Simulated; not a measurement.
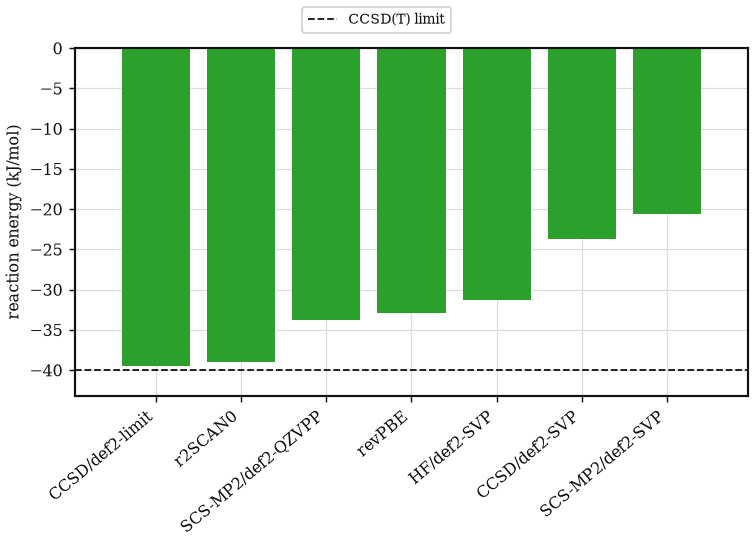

Electronic reaction energy of GaHOF₂ ([OH][Ga]([F])[F]) + HCl (Cl) → GaHOClF ([OH][Ga]([F])[Cl]) + HF (F) (SMILES in brackets) at several levels (functionals in def2-TZVPP unless a basis is named), isolated molecules at PBE0-D4 triple-zeta geometries, minima by their frequencies, no zero-point or thermal terms. The line is frozen-core CCSD(T) at the basis limit (MP2 extrapolated from triple and quadruple zeta, plus CCSD(T) less MP2 in a smaller set). The distance of SCS-MP2/def2-QZVPP, HF/def2-SVP, CCSD/def2-SVP and SCS-MP2/def2-SVP to the limit includes basis error. The limit lies 6.5 kJ/mol from CCSD(T)/def2-TZVPP, so the line itself is uncertain by a part of that.

What do zero-point energy and temperature add?

Answer. Zero-point change 5.0 kJ/mol; at 298.15 K and 1 bar the CCSD(T) limit plus thermal terms gives an enthalpy of reaction of −34.4 and a free energy of −33.7 kJ/mol (harmonic PBE0-D4 modes, ideal gas).

Which level comes closest to the line (CCSD(T) limit), and which misses most?

Answer. Closest CCSD/def2-limit (−39.4 kJ/mol), against −40.0 kJ/mol; farthest SCS-MP2/def2-SVP (−20.6 kJ/mol).

Note: no scalar relativity up to krypton; outer-core shells are correlated without core-valence functions, which makes the correlated values less sure.
